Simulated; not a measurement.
# BaTiS3: further runs on the relaxed cell

This session takes BaTiS3 and sets out to compute bands, density of states and charges and locate the band edges and the effective masses.

Program: an electronic-structure code. Level of theory: DFT PBE, scalar-relativistic, plane waves, PAW. These are calculated values, not measurements.

## Step 1: The system as given

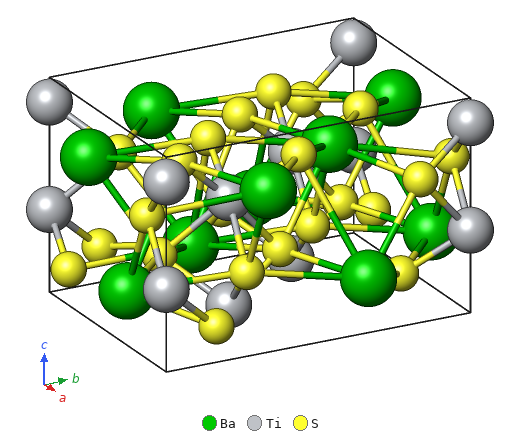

The starting structure, seen slightly off an axis (barium green, titanium light grey, sulfur yellow). Atoms on the faces are drawn again on the opposite ones.

As a file:

```xyz
30
Lattice="11.7773 0.0000 0.0000 -5.8886 10.1994 0.0000 0.0000 0.0000 5.9281" Properties=species:S:1:pos:R:3 pbc="T T T"
Ba    7.8277    0.0000    1.4983
Ba    3.9138    6.7790    4.4623
Ba   -3.9138    6.7790    1.4983
Ba    3.9496    0.0000    4.4623
Ba    1.9748    3.4204    1.4983
Ba   -1.9748    3.4204    4.4623
Ti    5.8886    3.3998    0.5699
Ti    0.0000    6.7996    3.5339
Ti    0.0000    6.7996    0.5699
Ti    5.8886    3.3998    3.5339
Ti    0.0000    0.0000    5.2431
Ti    0.0000    0.0000    2.2791
S     9.8339    0.0000    3.9561
S     4.9169    8.5164    0.9921
S    -4.9169    8.5164    3.9561
S     1.9434    0.0000    0.9921
S     0.9717    1.6830    3.9561
S    -0.9717    1.6830    0.9921
S     7.8360    3.3596    1.8475
S     1.0085    8.4660    4.8115
S     4.9498    5.1064    1.8475
S    -1.9474    6.8398    4.8115
S     4.8801    1.7334    1.8475
S     0.9389    5.0930    4.8115
S    -1.0085    8.4660    1.8475
S     6.8275    5.1064    4.8115
S     1.9474    6.8398    1.8475
S     6.8972    1.7334    4.8115
S    -0.9389    5.0930    1.8475
S     3.9412    3.3596    4.8115
```

It is the result of an earlier relaxation at this level (volume 23.74 Å³/atom; gap on the mesh: 0.29 eV).

## Step 2: Bands, states and charges

input.yaml

```yaml
crystal:
  lattice:
    - [11.7772533779, 0.0, 0.0]
    - [-5.888626689, 10.1994006121, 0.0]
    - [0.0, 0.0, 5.9280598017]
  atoms:
    - { symbol: Ba, position: [0.6646430064, 0.0, 0.252749433] }
    - { symbol: Ba, position: [0.6646430064, 0.6646430064, 0.752749433] }
    - { symbol: Ba, position: [0.0, 0.6646430064, 0.252749433] }
    - { symbol: Ba, position: [0.3353569936, 0.0, 0.752749433] }
    - { symbol: Ba, position: [0.3353569936, 0.3353569936, 0.252749433] }
    - { symbol: Ba, position: [0.0, 0.3353569936, 0.752749433] }
    - { symbol: Ti, position: [0.6666666667, 0.3333333333, 0.0961334531] }
    - { symbol: Ti, position: [0.3333333333, 0.6666666667, 0.5961334531] }
    - { symbol: Ti, position: [0.3333333333, 0.6666666667, 0.0961334531] }
    - { symbol: Ti, position: [0.6666666667, 0.3333333333, 0.5961334531] }
    - { symbol: Ti, position: [0.0, 0.0, 0.8844530723] }
    - { symbol: Ti, position: [0.0, 0.0, 0.3844530723] }
    - { symbol: S, position: [0.8349888087, 0.0, 0.6673496954] }
    - { symbol: S, position: [0.8349888087, 0.8349888087, 0.1673496954] }
    - { symbol: S, position: [0.0, 0.8349888087, 0.6673496954] }
    - { symbol: S, position: [0.1650111913, 0.0, 0.1673496954] }
    - { symbol: S, position: [0.1650111913, 0.1650111913, 0.6673496954] }
    - { symbol: S, position: [0.0, 0.1650111913, 0.1673496954] }
    - { symbol: S, position: [0.8300480883, 0.3293905681, 0.311647106] }
    - { symbol: S, position: [0.5006575201, 0.8300480883, 0.811647106] }
    - { symbol: S, position: [0.6706094319, 0.5006575201, 0.311647106] }
    - { symbol: S, position: [0.1699519117, 0.6706094319, 0.811647106] }
    - { symbol: S, position: [0.4993424799, 0.1699519117, 0.311647106] }
    - { symbol: S, position: [0.3293905681, 0.4993424799, 0.811647106] }
    - { symbol: S, position: [0.3293905681, 0.8300480883, 0.311647106] }
    - { symbol: S, position: [0.8300480883, 0.5006575201, 0.811647106] }
    - { symbol: S, position: [0.5006575201, 0.6706094319, 0.311647106] }
    - { symbol: S, position: [0.6706094319, 0.1699519117, 0.811647106] }
    - { symbol: S, position: [0.1699519117, 0.4993424799, 0.311647106] }
    - { symbol: S, position: [0.4993424799, 0.3293905681, 0.811647106] }
basis:
  ecutwfc: 420
kpoints:
  mp_grid: { grid: [6, 6, 6] }
  band_path:
    path:
      - [[0.0, 0.0, 0.0], [0.5, 0.0, 0.0], [0.33333333, 0.33333333, 0.0], [0.0, 0.0, 0.0], [0.0, 0.0, 0.5], [0.5, 0.0, 0.5], [0.33333333, 0.33333333, 0.5], [0.0, 0.0, 0.5]]
      - [[0.5, 0.0, 0.5], [0.5, 0.0, 0.0]]
      - [[0.33333333, 0.33333333, 0.5], [0.33333333, 0.33333333, 0.0]]
    npoints: 10
hamiltonian:
  xc: pbe
scf:
  occupations: { method: gaussian, width: 0.01 }
  n_extra_bands: 75
output:
  forces: true
  stress: true
  eigenvalues: true
  populations: true
  dos: { projected: true, de: 0.02, nscf_kmesh: { grid: [9, 9, 9] } }
  bader: false
```

Started as:

```console
> dft run input.yaml --threads 8 --pin off --max-ram 22528MiB --backend cpu --events-out ev --progress --plain --runs-dir out
```

Standard output:

```text
Warning: RAYON_NUM_THREADS=8 ignored (pool sized by the plan → 8); use --threads N
scf.n_extra_bands = 75 over 120 filled bands (N_el = 240.0): the run solves 195 bands
Engine: dft, x86_64-unknown-linux-gnu
Pseudopotentials: kind: paw
Pseudopotential: Ba, paw, valence charge 10, recommended cutoff 420 eV (normal), Ba.paw
Pseudopotential: Ti, paw, valence charge 12, recommended cutoff 420 eV (normal), Ti.paw
Pseudopotential: S, paw, valence charge 6, recommended cutoff 420 eV (normal), S.paw
Functional definition: PBE
  parameter kappa = 0.804
  parameter beta = 0.06672455060314922
  exchange = pbe_x(kappa = kappa, mu = beta*pi^2/3)
  correlation = pbe_c(beta = beta)
Crystal: 30 atoms, lattice volume = 712.084 Å³
Basis set: ecut = 420 eV, 13843 PW (Γ), exchange–correlation on 160×160×80 points (8 copies of the dense FFT grid, shifted against one another)
Bands: 195, of which v1, the nominal top of the filled ones, is band 120 counted from 1 (119 counted from 0)
Symmetry: 12 space group operations
Space group: P63cm (ITA 185), of the structure as read, at distance tolerance 8.9e-5 Å
k-points: 28 of 216 (time reversal used)
Non-local potential: Ba, projectors of the file, l = 0: 3, l = 1: 2, l = 2: 2, l = 3: 2
Non-local potential: Ti, projectors of the file, l = 0: 3, l = 1: 2, l = 2: 3, l = 3: 1
Non-local potential: S, projectors of the file, l = 0: 2, l = 1: 2, l = 2: 2
PAW form: soft (Blöchl's): semilocal exchange-correlation on the pseudo side does not see the compensation charge
PAW one-centre angular grid: Ba, 194 points (default); XC on 64 Gauss nodes
PAW one-centre angular grid: Ti, 590 points (default); XC on 64 Gauss nodes
PAW one-centre angular grid: S, 110 points (default); XC on 64 Gauss nodes
Initial density: superposition of atomic densities (neutral atoms: chi_scale 0, normalization atom), corrected by the library's trained network
Initial wavefunctions: pseudopotential atomic-orbital guess
Functional: x = pbe(κ = 0.804, μ = 0.2195149727645171), c = pbe(β = 0.06672455060314922)
SCF iter   1: F=—  HF=-66983.283240 eV  |F-HF|=—  |Δ(HF+E_count)|=         —  Δρ=2.83e-3  dr2=4.48e-2  ethr=1.77e-3  ⟨swp⟩=5.9  Hψ=25102  notcnv=0  defer=1086
preconditioner: auto → Resta (q_TF=auto, 2.276 Å⁻¹)  ε∞=4.1  [insulator: Δε(μ)=0.321 eV  Ē_g=10.562 eV  σ=0.010 eV  W_gap=1.00  n_scr=142 (ndim 8)  ℏωp=18.7 eV  f_vac=0.000  D(μ)=0.00/eV (n_scr^D=0)  ε∞_Penn≈4.1]
SCF iter   2: F=—  HF=-66983.270939 eV  |F-HF|=—  |Δ(HF+E_count)|=   1.23e-2  Δρ=1.41e-3  dr2=1.24e-2  ethr=1.87e-5  ⟨swp⟩=2.4  Hψ=7808  notcnv=0  defer=1892
SCF iter   3: F=—  HF=-66983.269553 eV  |F-HF|=—  |Δ(HF+E_count)|=   1.39e-3  Δρ=2.09e-4  dr2=3.29e-4  ethr=5.18e-6  ⟨swp⟩=3.3  Hψ=5945  notcnv=0  defer=1892
SCF iter   4: F=—  HF=-66983.269597 eV  |F-HF|=—  |Δ(HF+E_count)|=   4.36e-5  Δρ=7.27e-5  dr2=3.67e-5  ethr=1.37e-7  ⟨swp⟩=2.3  Hψ=6876  notcnv=0  defer=1892
SCF iter   5: F=—  HF=-66983.269507 eV  |F-HF|=—  |Δ(HF+E_count)|=   9.00e-5  Δρ=1.24e-5  dr2=1.39e-6  ethr=1.53e-8  ⟨swp⟩=2.1  Hψ=7159  notcnv=0  defer=1892
SCF iter   6: F=—  HF=-66983.269507 eV  |F-HF|=—  |Δ(HF+E_count)|=   7.39e-7  Δρ=3.57e-6  dr2=1.00e-7  ethr=5.79e-10  ⟨swp⟩=2.0  Hψ=5977  notcnv=0  defer=1892
SCF iter   7: F=-66983.269507 eV  HF=-66983.269507 eV  |F-HF|=3.64e-9  |Δ(HF+E_count)|=   6.95e-8  Δρ=6.44e-7  dr2=3.68e-9  ethr=4.17e-11  ⟨swp⟩=19.1  Hψ=36203  notcnv=0
SCF 1 converged in 7 iterations: F = -66983.269507 eV  dr2 = 3.68e-9
NSCF: frozen V_eff on 93 k-points
NSCF: frozen V_eff on 60 k-points
SCF converged after 7 iterations
Free energy (F): -66983.269507 eV
Harris-Foulkes:  -66983.269507 eV  (|F-HF|=3.64e-9)
Internal energy: -66983.269507 eV  (E = F + TS)
E sigma→0 (E₀):  -66983.269507 eV
Fermi energy:    7.582713 eV
--- Per-component energies (eV) ---
  E_band       = -1531.158424
  E_kinetic    = 4570.217532
  E_local      = -12709.392417  (includes V_loc(G=0)·N_el)
  E_nonlocal   = 885.367332
  E_hartree    = 5087.799914
  E_xc         = -3355.599488
  E_vxc        = -3137.728905  (∫ρ·V_xc dr)
  E_paw        = -48437.102580  (= ΣΔE_a)
  E_vpaw       = -1315.223710  (= ΣTr[D̂ρ^β])
  E_aug_tail   = 0.000703  (compensation charges beyond the density's cutoff)
  E_ewald      = -13024.560503
  E_smearing   = -0.000000  (= −TS)
  E_closure    = -0.000000  (closes the sum)
  Σ components = -66983.269507   (vs F -66983.269507, Δ=0.00e0)
--- Forces (eV/Å), atoms counted from 1 ---
  atom   1  Ba     0.00072422     0.00000000     0.00010208
  atom   2  Ba     0.00036211     0.00062719     0.00010208
  atom   3  Ba    -0.00036211     0.00062719     0.00010208
  atom   4  Ba    -0.00072422    -0.00000000     0.00010208
  atom   5  Ba    -0.00036211    -0.00062719     0.00010208
  atom   6  Ba     0.00036211    -0.00062719     0.00010208
  atom   7  Ti     0.00000000    -0.00000000     0.00004454
  atom   8  Ti     0.00000000     0.00000000     0.00004454
  atom   9  Ti    -0.00000000     0.00000000     0.00004454
  atom  10  Ti     0.00000000     0.00000000     0.00004454
  atom  11  Ti     0.00000000     0.00000000     0.00004592
  atom  12  Ti    -0.00000000    -0.00000000     0.00004592
  atom  13  S      0.00068271     0.00000000     0.00005877
  atom  14  S      0.00034135     0.00059124     0.00005877
  atom  15  S     -0.00034135     0.00059124     0.00005877
  atom  16  S     -0.00068271    -0.00000000     0.00005877
  atom  17  S     -0.00034135    -0.00059124     0.00005877
  atom  18  S      0.00034135    -0.00059124     0.00005877
  atom  19  S     -0.00008268    -0.00019458    -0.00010576
  atom  20  S      0.00012717    -0.00016890    -0.00010576
  atom  21  S      0.00020985     0.00002569    -0.00010576
  atom  22  S      0.00008268     0.00019458    -0.00010576
  atom  23  S     -0.00012717     0.00016890    -0.00010576
  atom  24  S     -0.00020985    -0.00002569    -0.00010576
  atom  25  S     -0.00012717    -0.00016890    -0.00010576
  atom  26  S     -0.00020985     0.00002569    -0.00010576
  atom  27  S     -0.00008268     0.00019458    -0.00010576
  atom  28  S      0.00012717     0.00016890    -0.00010576
  atom  29  S      0.00020985    -0.00002569    -0.00010576
  atom  30  S      0.00008268    -0.00019458    -0.00010576
  max |Σ_I F_I| component: 3.40e-5 eV/Å
--- Stress (GPa, compression-positive) ---
       -0.001075       0.000000       0.000000
        0.000000      -0.001075       0.000000
       -0.000000       0.000000      -0.000131
  P = ⅓ Tr σ = -0.0008 GPa (-0.008 kbar)
--- Band table (eV; the first three rows and the last of 28) ---
  k-point 0: bands = ["-49.8057", "-49.8057", "-49.7724", "-49.7724", "-49.7593", "-49.7260", "-26.1826", "-26.1826", "-26.1328", "-26.0653", "-26.0653", "-26.0653", "-26.0653", "-26.0222", "-26.0222", "-26.0222", "-26.0222", "-26.0199", "-26.0199", "-25.9766", "-25.9766", "-25.8684", "-25.8684", "-25.8178", "-19.5372", "-19.5296", "-19.5296", "-19.5291", "-19.5291", "-19.5223", "-5.6703", "-5.6520", "-5.2429", "-5.1471", "-5.1471", "-5.1290", "-5.1290", "-5.0065", "-4.9675", "-4.9675", "-4.9517", "-4.9517", "-4.8000", "-4.8000", "-4.7895", "-4.7895", "-4.7525", "-4.7273", "-4.7160", "-4.1268", "-4.0187", "-4.0099", "-3.9739", "-3.9739", "-3.9323", "-3.9323", "-3.8171", "-3.8171", "-3.7724", "-3.7724", "-3.7674", "-3.6819", "-3.6819", "-3.6275", "-3.6275", "-3.6269", "2.7535", "3.2558", "3.2784", "3.4560", "3.7443", "3.8022", "3.8133", "3.8133", "3.8208", "3.8208", "3.9582", "4.0537", "4.0537", "4.5983", "4.5983", "4.6466", "4.6466", "4.7210", "4.7210", "4.7929", "4.7929", "4.8953", "4.8953", "4.9611", "4.9611", "5.0721", "5.0738", "5.1313", "5.1313", "5.1751", "5.1751", "5.2442", "5.2442", "5.4458", "5.5505", "5.5957", "5.5957", "5.6615", "5.6615", "5.8313", "5.8313", "6.1817", "6.1817", "6.2418", "6.2418", "6.5865", "6.6264", "6.7391", "6.7760", "6.8123", "6.9639", "7.3856", "7.3856", "7.4396", "7.7258", "8.1950", "8.2804", "8.7663", "8.7663", "8.8134", "8.8134", "8.8868", "8.8868", "8.9247", "8.9247", "9.2827", "9.2827", "9.3344", "9.3344", "10.1093", "10.1093", "10.2253", "10.2620", "10.3254", "10.3254", "10.3505", "10.3505", "10.3600", "11.1534", "11.1534", "11.1812", "11.1812", "11.3630", "11.6063", "11.6063", "11.7360", "11.8096", "11.9825", "11.9825", "12.1322", "12.2826", "12.2826", "12.3560", "12.3560", "12.3947", "12.6172", "12.6172", "12.6833", "12.7594", "12.8712", "12.9099", "12.9099", "13.0983", "13.0983", "13.2383", "13.2385", "13.2908", "13.2908", "13.3081", "13.3081", "13.3844", "13.4756", "13.5317", "13.5317", "13.6923", "13.6923", "14.0024", "14.5525", "14.5525", "14.7180", "14.7253", "14.7253", "14.7366", "14.9532", "15.1257", "15.1310", "15.1310", "15.2016", "15.2016"]
[... 3 lines left out ...]
--- Löwdin populations: 30 sites ---
  site symbol       q [e]
     0     Ba      8.3349
     1     Ba      8.3349
     2     Ba      8.3349
     3     Ba      8.3349
     4     Ba      8.3349
     5     Ba      8.3349
     6     Ti     11.2581
     7     Ti     11.2581
     8     Ti     11.2581
     9     Ti     11.2581
    10     Ti     11.2555
    11     Ti     11.2555
    12      S      6.6743
    13      S      6.6743
    14      S      6.6743
    15      S      6.6743
    16      S      6.6743
    17      S      6.6743
    18      S      6.6762
    19      S      6.6762
    20      S      6.6762
    21      S      6.6762
    22      S      6.6762
    23      S      6.6762
    24      S      6.6762
    25      S      6.6762
    26      S      6.6762
    27      S      6.6762
    28      S      6.6762
    29      S      6.6762
  spilling = 0.009525 (of n_electrons = 240.000000)
```

Wall time 8 min (8 threads of AMD EPYC 7R43 (Zen 3), shared host); peak memory 11 GiB.

By site:

```tsv
atom	Löwdin electrons
Ba1	8.34
Ba2	8.34
Ba3	8.34
Ba4	8.34
Ba5	8.34
Ba6	8.34
Ti7	11.26
Ti8	11.26
Ti9	11.26
Ti10	11.26
Ti11	11.26
Ti12	11.26
S13	6.67
S14	6.67
S15	6.67
S16	6.67
S17	6.67
S18	6.67
S19	6.68
S20	6.68
S21	6.68
S22	6.68
S23	6.68
S24	6.68
S25	6.68
S26	6.68
S27	6.68
S28	6.68
S29	6.68
S30	6.68
```

The Löwdin counts miss 2.29 of the 240 electrons, which the atomic orbitals do not span, so they are no charges.

From bands.tsv, the levels nearest the gap at the path's corners, in eV from the valence-band top:

```
point  band 117  band 118  band 119  band 120  band 121  band 122  band 123  band 124
    Γ     -0.48     -0.05     -0.05      0.00      0.29      0.76      0.84      1.33
    M     -0.45     -0.30     -0.29     -0.26      0.58      0.62      0.66      1.41
    K     -0.44     -0.24     -0.24     -0.20      0.57      0.57      0.62      1.41
    Γ     -0.48     -0.05     -0.05      0.00      0.29      0.76      0.84      1.33
    A     -0.33     -0.33     -0.33     -0.33      1.40      1.40      1.41      1.41
    L     -0.48     -0.48     -0.46     -0.46      1.38      1.38      1.40      1.40
    H     -0.42     -0.42     -0.42     -0.42      1.37      1.37      1.40      1.40
    A     -0.33     -0.33     -0.33     -0.33      1.40      1.40      1.41      1.41
    L     -0.48     -0.48     -0.46     -0.46      1.38      1.38      1.40      1.40
    M     -0.45     -0.30     -0.29     -0.26      0.58      0.62      0.66      1.41
    H     -0.42     -0.42     -0.42     -0.42      1.37      1.37      1.40      1.40
    K     -0.44     -0.24     -0.24     -0.20      0.57      0.57      0.62      1.41
```

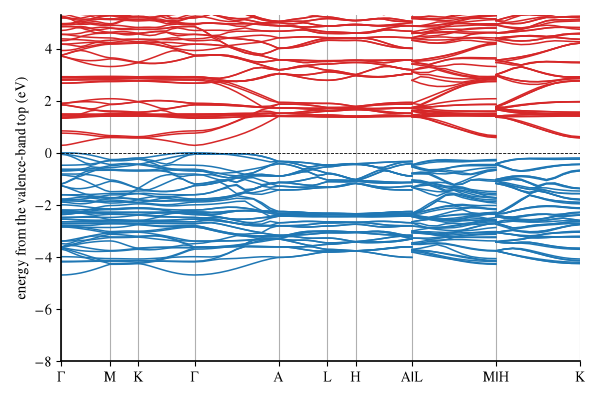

Bands along the path; filled bands blue, empty bands red. Deeper bands lie below the window drawn.

Counts of states by energy window (eV from the valence-band top), total and by projection:

```
from  to  total  Ti 3d   S 3p
  -4  -3  27.06   3.95  20.40
  -3  -2  35.63   6.75  27.04
  -2  -1  21.58   2.46  17.87
  -1   0  18.85   1.21  16.87
   0   1   2.96   1.57   1.23
   1   2  27.28  20.97   4.61
   2   3  14.06   9.08   3.03
   3   4  14.38   7.01   3.64
   4   5  24.82   2.17   1.61
   5   6  29.00   0.82   1.19
```

Below -4 eV lie 137 or so more states.

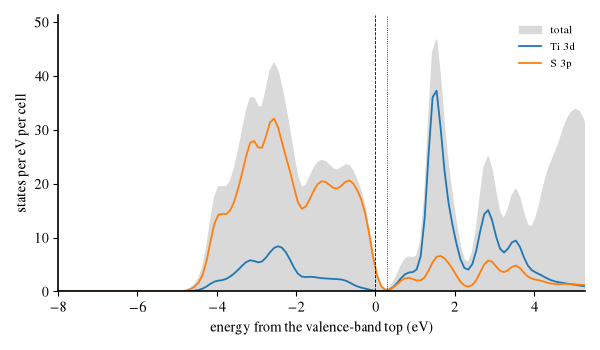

Total and projected density of states, smoothed over about 0.40 eV. The dotted line marks the lowest empty level found on the path.

## Step 3: Band edges anywhere in the zone

input.yaml: that of step 2 with these lines changed.

```diff
@@ -40,8 +40,3 @@
   mp_grid: { grid: [6, 6, 6] }
-  band_path:
-    path:
-      - [[0.0, 0.0, 0.0], [0.5, 0.0, 0.0], [0.33333333, 0.33333333, 0.0], [0.0, 0.0, 0.0], [0.0, 0.0, 0.5], [0.5, 0.0, 0.5], [0.33333333, 0.33333333, 0.5], [0.0, 0.0, 0.5]]
-      - [[0.5, 0.0, 0.5], [0.5, 0.0, 0.0]]
-      - [[0.33333333, 0.33333333, 0.5], [0.33333333, 0.33333333, 0.0]]
-    npoints: 10
+  band_path: { path: [VBM, CBM], npoints: 2 }
 hamiltonian:
@@ -50,9 +45,11 @@
   occupations: { method: gaussian, width: 0.01 }
-  n_extra_bands: 75
 output:
-  forces: true
-  stress: true
+  forces: false
+  stress: false
   eigenvalues: true
-  populations: true
-  dos: { projected: true, de: 0.02, nscf_kmesh: { grid: [9, 9, 9] } }
-  bader: false
+checkpoint:
+  read: start.run
+  write: ck
+  compress: false
+  write_wavefunctions: false
+  write_every: 100000
```

Started as:

```console
> dft run input.yaml --threads 8 --pin off --max-ram 22528MiB --backend cpu --events-out ev --progress --plain --runs-dir out
```

Standard output, shortened:

```text
[...]
SCF converged after 7 iterations
Free energy (F): -66983.269590 eV
[...]
E sigma→0 (E₀):  -66983.269590 eV
Fermi energy:    7.582707 eV
[...]
--- Band table (eV; the first three rows and the last of 28) ---
[...]
```

Run time: 2.8 min. Hardware: 8 threads of AMD EPYC 7R43 (Zen 3), shared host; peak memory 5.6 GiB.

start.run is the saved state of the run that this one goes on from.

[end of part 1 of 2]
